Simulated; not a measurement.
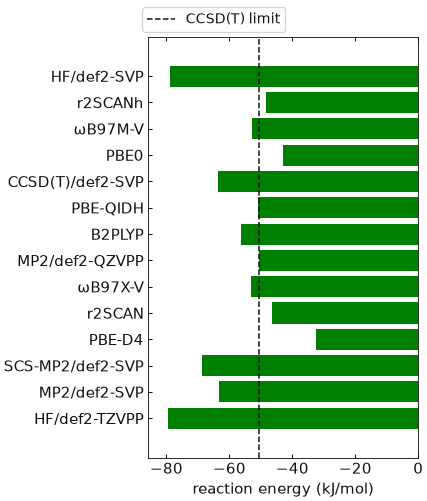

Electronic reaction energy of C₂H₈SSi (CCS[SiH3]) + CdHOBr ([OH][Cd][Br]) → CdSiH₃OBr ([SiH3][O][Cd][Br]) + C₂H₆S (CCS) (SMILES in brackets) at several levels (functionals in def2-TZVPP unless a basis is named), isolated molecules at PBE0-D4 triple-zeta geometries, minima by their frequencies, no zero-point or thermal terms. The line is frozen-core CCSD(T) at the basis limit (MP2 extrapolated from triple and quadruple zeta, plus CCSD(T) less MP2 in a smaller set). PBE-QIDH and B2PLYP hold a correlation term that converges slowly with the basis, so part of the distance to the limit is basis error. No dispersion term is added to r2SCANh, PBE0, PBE-QIDH, B2PLYP and r2SCAN. The distance of HF/def2-SVP, CCSD(T)/def2-SVP, MP2/def2-QZVPP, SCS-MP2/def2-SVP and MP2/def2-SVP to the limit includes basis error. Core potentials past Kr. The limit lies 6.4 kJ/mol from CCSD(T)/def2-TZVPP, so the line itself is uncertain by a part of that.

> What range do the values span, the line included?

From −79.5 kJ/mol (HF/def2-TZVPP) to −32.5 kJ/mol (PBE-D4).

> Which level comes closest to the line (CCSD(T) limit), and which misses most?

Closest MP2/def2-QZVPP (−50.5 kJ/mol), against −50.6 kJ/mol; farthest HF/def2-TZVPP (−79.5 kJ/mol).

Caveats: no scalar relativity up to krypton; outer-core shells are correlated without core-valence functions, which makes the correlated values less sure; one conformer of each flexible molecule.
